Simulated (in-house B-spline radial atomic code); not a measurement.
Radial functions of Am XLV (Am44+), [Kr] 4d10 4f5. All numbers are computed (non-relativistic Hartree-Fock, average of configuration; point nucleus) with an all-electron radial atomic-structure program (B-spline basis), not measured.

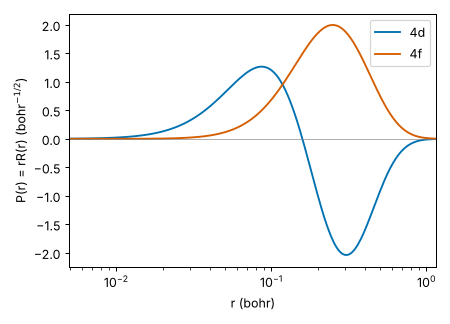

Relativity, left out here, matters for so heavy an element.

Problem. What are the mean radii of the orbitals shown?

Solution. 4d 0.3178, 4f 0.2907 bohr.

Timing: the run behind this took 0.07 s on one thread (processor not recorded).
